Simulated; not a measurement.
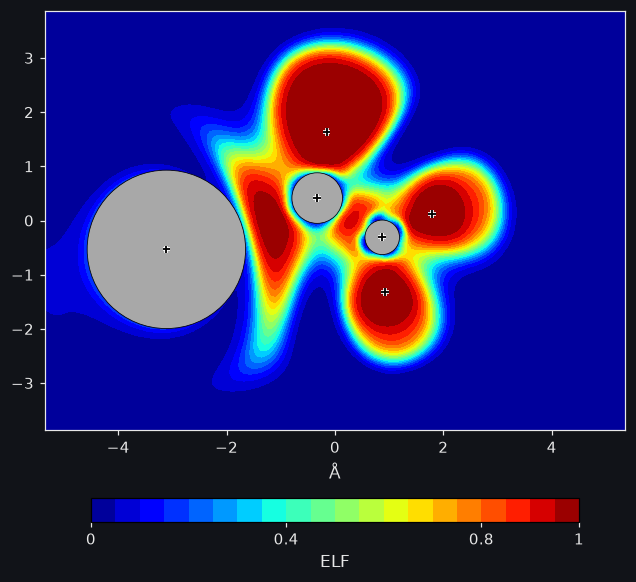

The ELF on a plane through atoms (crosses mark nuclei in the plane; grey discs cover the cores).

The calculation used an electronic-structure code, isolated molecule in a Gaussian basis; Kohn-Sham density functional theory, functional PBE0.

Candidates:
A. BH3KN
B. CH3BI (doublet)
C. CKLiO2

**Which candidate gave the map?**

Candidate A: BH3KN on the molecular plane, which holds B, K, N and H. B–N (1.40 Å): the ELF peaks at about 0.90 between the atoms (a polar covalent bond). K–B (2.94 Å): the ELF peaks at about 1 in the valence shell of B, 0.9 Å from its nucleus, and is about 0.30 at the midpoint.

Time and hardware: 3 timed runs behind this (inputs of 5 to 6 atoms) took 5.4 to 9.6 s of wall time each, on one thread of Arm Neoverse V1. The hosts were shared, and the program was a development build.
